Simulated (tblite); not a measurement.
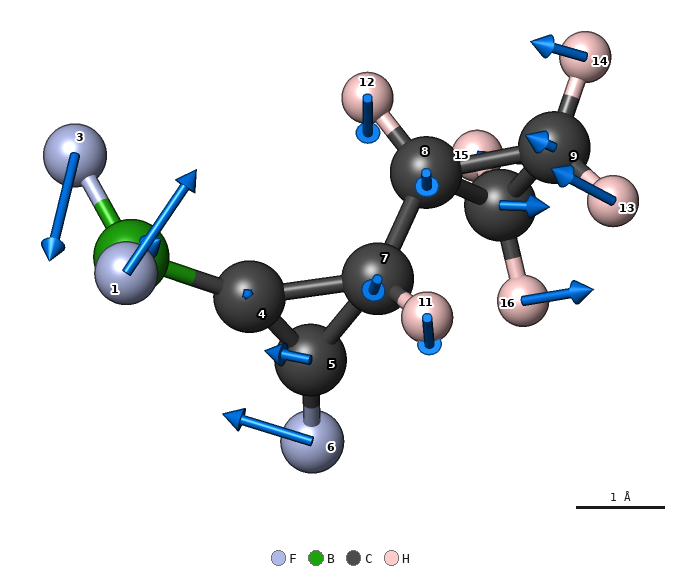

This is a relaxation of C6H6BF3. The starting structure is drawn; blue arrows show the displacements, at their true length. The two geometries are superimposed by the best rigid fit.

A ball-and-stick model, seen at a tilt.

Theory: GFN2-xTB geometry optimisation, gas phase (tblite 0.8.0). 

> What did the optimiser do to the structure, and how much energy did it gain?

The largest move after the best rigid fit is that of an F atom, 1.59 Å. Largest moves by element: F 1.59 Å, H 1.13 Å, C 0.61 Å, B 0.57 Å. Among the contacts that change: B–F 1.476 → 1.318 Å, B–F 1.450 → 1.320 Å, C–F 1.379 → 1.309 Å, C–C 1.486 → 1.549 Å. Among the angles between lasting bonds that change: F–B–C 114.3° → 122.7°, C–C–C 111.5° → 119.4°, H–C–H 120.6° → 113.7°. Among other motions, torsion angles change about C–C by about 60°. Over 164 geometry steps the energy falls by 1.605 eV. Cost: 0.99 s on 1 thread of Arm Neoverse V2 (shared host).
